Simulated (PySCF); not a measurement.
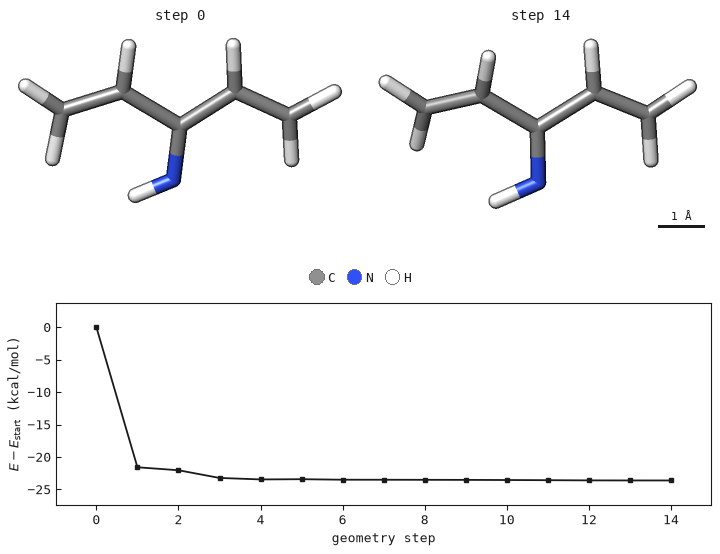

First and last geometry of a relaxation of C₅H₇N, with the history of the run. The picture is a stick view, seen at a tilt.

The start comes from MMFF94s. Its atoms were then displaced at random by about 0.03 Å.

All numbers below come from PySCF 2.14.0, density-fitted response routines, PBE0-D3(BJ)/def2-SVP geometry optimisation, gas phase. 

What do the curves and the structures tell?

It converged. The atom that moves furthest after the best rigid fit is an H atom (0.58 Å). Largest moves by element: H 0.58 Å, N 0.27 Å, C 0.18 Å. Some distances before and after: H–N 0.906 → 1.024 Å, C–H 1.160 → 1.095 Å, C–H 1.030 → 1.092 Å, C–C 1.395 → 1.336 Å. Bond angles that change, for instance: N–C–C 129.7° → 119.6°, C–N–H 118.7° → 110.4°, C–C–N 117.8° → 125.0°. Among other motions, groups turn about C–C by about 20°. The energy falls by 23.6 kcal/mol in 14 geometry steps. Cost: 69 s on 1 thread of Arm Neoverse V1, with other jobs on the host.
